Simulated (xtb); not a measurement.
# C2H7GaO (SMILES CC[O][GaH2]) at GFN2-xTB

Wanted: a geometry optimisation of C2H7GaO. 

The results are computed with xtb 6.7.1.

2 further runs of the same task are left out: 2 set aside as unsound or not needed.

## Step 1: The structure to begin with

C2H7GaO has 11 atoms, charge 0, and is taken as a singlet. SMILES: `CC[O][GaH2]`. The coordinates come from a PBE0-D4/def2-TZVP relaxation. This is one conformer, not always the lowest. The run starts from this shape.

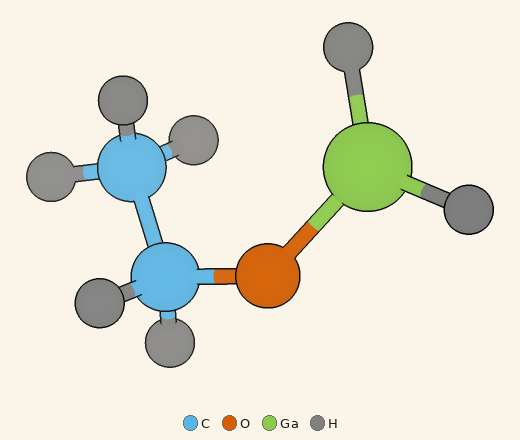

Viewed from a chosen angle; carbon blue, oxygen orange, gallium green, hydrogen grey.

## Step 2: A structure relaxation at GFN2-xTB

File mol.xyz:

```xyz
11

C     -0.35000     1.24100     0.15090
C     -0.95310    -0.08940     0.54300
O     -0.21480    -1.22180     0.16850
Ga     1.33030    -1.38740    -0.69940
H     -0.99620     2.05660     0.48560
H      0.63440     1.38400     0.60550
H     -0.23670     1.32540    -0.93360
H     -1.08920    -0.11880     1.63230
H     -1.95500    -0.17730     0.10210
H      2.11030    -0.12660    -1.18910
H      1.72000    -2.88570    -0.86580
```

Launch:

```bash
$ xtb mol.xyz -o vtight -P 1 > out.txt 2> xtb.err
```

Log:

```text
* xtb version 6.7.1
[...]
          :  # basis functions                  29          :
[...]
          :  # electrons                        24          :
[...]
          :  Hamiltonian                  GFN2-xTB          :
[...]
          :  net charge                          0          :
          :  unpaired electrons                  0          :
[...]
   *** convergence criteria satisfied after 11 iterations ***
[...]
   *** GEOMETRY OPTIMIZATION CONVERGED AFTER 16 ITERATIONS ***
[...]
   *** convergence criteria satisfied after 3 iterations ***
[...]
         ::                     SUMMARY                     ::
         :::::::::::::::::::::::::::::::::::::::::::::::::::::
         :: total energy             -13.128209259427 Eh    ::
         :: gradient norm              0.000040069224 Eh/a0 ::
         :: HOMO-LUMO gap              5.154083895345 eV    ::
         ::.................................................::
         :: SCC energy               -13.248049166528 Eh    ::
         :: -> isotropic ES            0.037446706628 Eh    ::
         :: -> anisotropic ES          0.004142390106 Eh    ::
         :: -> anisotropic XC          0.003255901767 Eh    ::
         :: -> dispersion             -0.005138911262 Eh    ::
         :: repulsion energy           0.119839907101 Eh    ::
         :: add. restraining           0.000000000000 Eh    ::
         :: total charge              -0.000000000000 e     ::
         :::::::::::::::::::::::::::::::::::::::::::::::::::::
[...]
        12        2.0000           -0.4183545             -11.3840 (HOMO)
        13                         -0.2289454              -6.2299 (LUMO)
[...]
     #   Z          covCN         q      C6AA      α(0)
     1   6 C        3.749    -0.113    22.729     6.799
     2   6 C        3.683     0.091    19.261     6.284
     3   8 O        1.609    -0.340    19.745     5.997
     4  31 Ga       2.582     0.172   214.365    32.834
     5   1 H        0.925     0.047     2.360     2.403
     6   1 H        0.925     0.057     2.238     2.340
     7   1 H        0.925     0.057     2.238     2.340
     8   1 H        0.924     0.041     2.442     2.444
     9   1 H        0.924     0.041     2.442     2.444
    10   1 H        0.904    -0.033     3.707     3.012
    11   1 H        0.909    -0.019     3.404     2.886
[...]
     #   Z sym  total        # sym  WBO       # sym  WBO       # sym  WBO
 ---------------------------------------------------------------------------
     1   6 C    3.996 --     2 C    1.012     5 H    0.984     7 H    0.973
                             6 H    0.973
     2   6 C    3.950 --     1 C    1.012     8 H    0.969     9 H    0.969
                             3 O    0.955
     3   8 O    2.385 --     4 Ga   1.288     2 C    0.955
     4  31 Ga   2.971 --     3 O    1.288    11 H    0.789    10 H    0.785
     5   1 H    0.998 --     1 C    0.984
     6   1 H    0.997 --     1 C    0.973
     7   1 H    0.997 --     1 C    0.973
     8   1 H    0.998 --     2 C    0.969
     9   1 H    0.998 --     2 C    0.969
    10   1 H    0.999 --     4 Ga   0.785    11 H    0.154
    11   1 H    0.999 --     4 Ga   0.789    10 H    0.154
[...]
molecular dipole:
                 x           y           z       tot (Debye)
 q only:       -0.108       0.489       0.043
   full:       -0.016       0.458      -0.008       1.166
molecular quadrupole (traceless):
[...]
          | TOTAL ENERGY              -13.128209259427 Eh   |
          | GRADIENT NORM               0.000040069224 Eh/α |
          | HOMO-LUMO GAP               5.154083895345 eV   |
           -------------------------------------------------
[...]
```

Standard error:

```text
normal termination of xtb
```

It took 0.57 s on 1 thread of Intel Xeon at 2.50GHz (Skylake/Cascade Lake), shared host.

Steps, from the record of the run:

```csv
step,energy from the first frame kept (eV)
0,0.0000
1,-0.0418
2,-0.0654
3,-0.0724
4,-0.0801
5,-0.0845
6,-0.0872
7,-0.0885
8,-0.0895
9,-0.0900
10,-0.0903
11,-0.0905
12,-0.0906
13,-0.0907
14,-0.0907
15,-0.0907
```

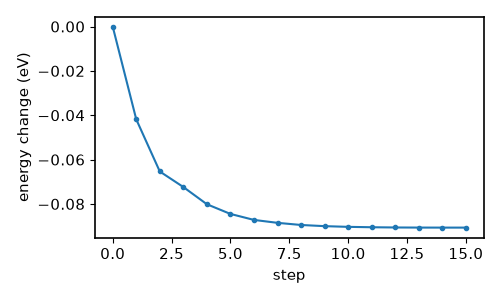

Energy along the run.

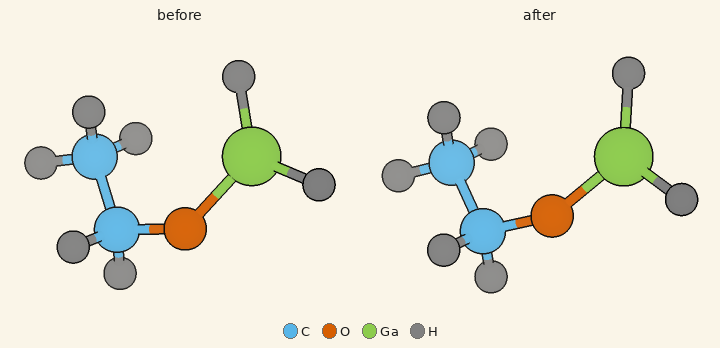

Before and after, at one scale.

After the run. Bond lengths: C1–C2 1.523 Å, C2–O3 1.411 Å, O3–Ga4 1.709 Å, C1–H5 1.087 Å, C1–H6 1.090 Å, C1–H7 1.090 Å, C2–H8 1.097 Å, C2–H9 1.097 Å, Ga4–H10 1.556 Å, Ga4–H11 1.535 Å. Some angles: C1–C2–O3 111.7°, C2–O3–Ga4 151.5°, C1–C2–H8 110.0°, C1–C2–H9 110.0°, O3–C2–H8 108.3°, O3–C2–H9 108.3°, C2–C1–H5 110.5°, C2–C1–H6 109.5°, C2–C1–H7 109.5°, O3–Ga4–H10 125.1°.

## Step 3: Outcome

At GFN2-xTB:

| quantity | value |
| --- | --- |
| total energy at the end | -13.12821 Eh |
| dipole moment | 1.17 D |
| HOMO energy | -11.38 eV |
| LUMO energy | -6.23 eV |
| HOMO–LUMO gap | 5.15 eV |
| dispersion energy | -13.49 kJ/mol |
| mean polarisability (D4 model) | 69.8 bohr³ |

What this shows: At the final geometry: Bond lengths: C1–C2 1.523 Å, C2–O3 1.411 Å, O3–Ga4 1.709 Å, C1–H5 1.087 Å, C1–H6 1.090 Å, C1–H7 1.090 Å, C2–H8 1.097 Å, C2–H9 1.097 Å, Ga4–H10 1.556 Å, Ga4–H11 1.535 Å. Some angles: C1–C2–O3 111.7°, C2–O3–Ga4 151.5°, C1–C2–H8 110.0°, C1–C2–H9 110.0°, O3–C2–H8 108.3°, O3–C2–H9 108.3°, C2–C1–H5 110.5°, C2–C1–H6 109.5°, C2–C1–H7 109.5°, O3–Ga4–H10 125.1°. The optimisation took 16 steps and changed the energy by -0.091 eV. Mulliken charges run from -0.34 on O3 to +0.17 on Ga4.
